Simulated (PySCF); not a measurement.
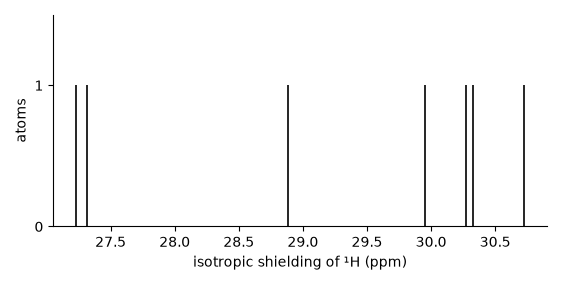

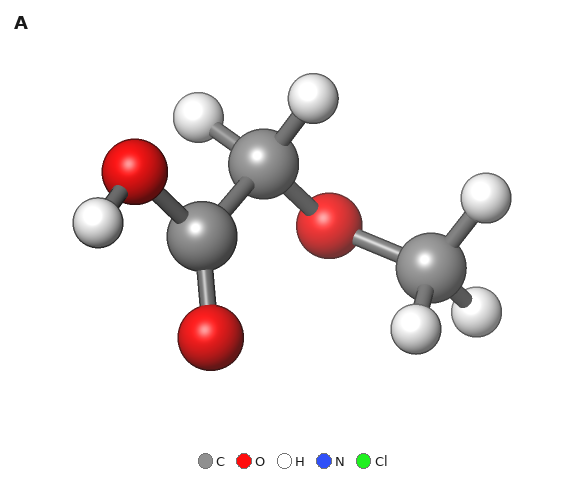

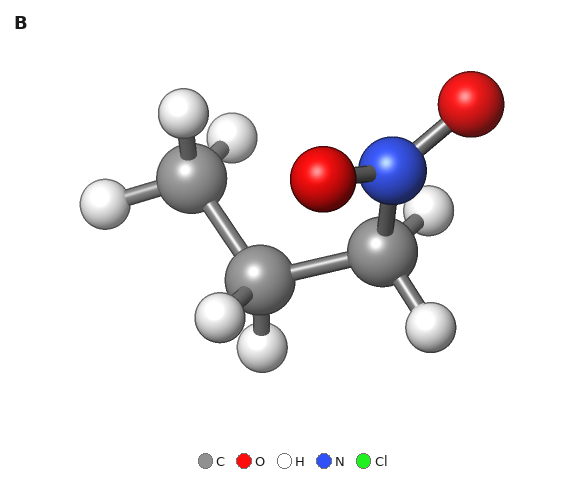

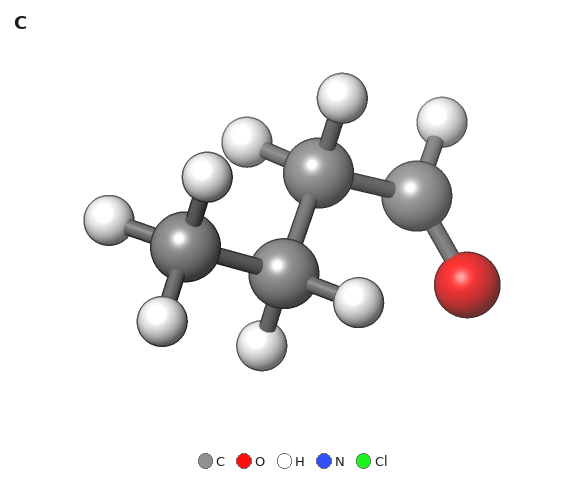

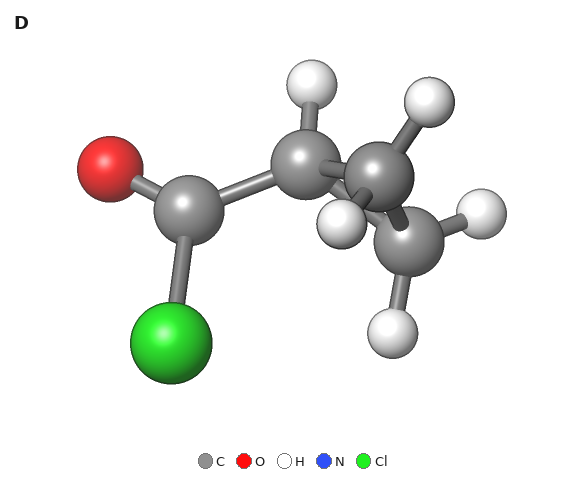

The sticks are computed shieldings of one of the molecules, for one fixed geometry (PBE0-D3(BJ)/def2-SVP) without averaging over rotations. Low shielding means a high chemical shift. Method: GIAO B3LYP/pcSseg-2 NMR shielding, non-relativistic, gas phase (PySCF 2.14.0).

Which molecule gives this pattern?

Answer. B, `CCC[N+](=O)[O-]`. Its 7 H atoms give lines at 27.23, 27.31, 28.89, 29.95, 30.27, 30.32, 30.73 ppm.

Run times: 4 timed runs behind this (B3LYP/pcSseg-2 NMR shielding; inputs of 11 to 13 atoms) needed 32 to 56 s of wall time each, on one thread of various AMD EPYC and Intel Xeon processors (where recorded). Some hosts were shared with other jobs.
